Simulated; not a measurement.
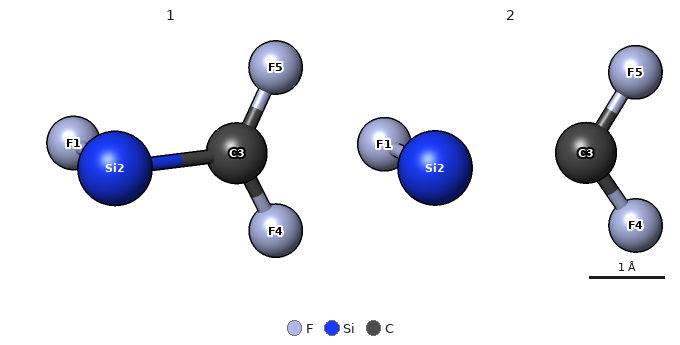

Two geometries of SiCF3 (charge +1), drawn at one scale. One is the start of a relaxation, the other its converged end. The picture is a ball-and-stick view, seen at a tilt.

Method: RKS PBE-D4/def2-SVP. Set-up: force threshold 0.03 eV/Å; at most 250 steps.

Q: Which one is relaxed?

A: Structure 2 is the relaxed one. The energy falls by 64.6 kJ/mol in 9 geometry steps. The largest force component goes from 1.8 to 0.0094 eV/Å. The largest move after the best rigid fit is that of F1, 0.40 Å. Largest moves by element: F 0.40 Å, Si 0.27 Å, C 0.13 Å. Some distances before and after: Si2–C3 1.885 → 2.237 Å, F1–Si2 1.662 → 1.619 Å, C3–F4 1.265 → 1.270 Å, C3–F5 1.266 → 1.270 Å. Bond angles that change, for instance: F4–C3–F5 124.9° → 112.1°. The run took 10 s on 2 threads of Intel Xeon Platinum 8259CL @ 2.50GHz (shared host).
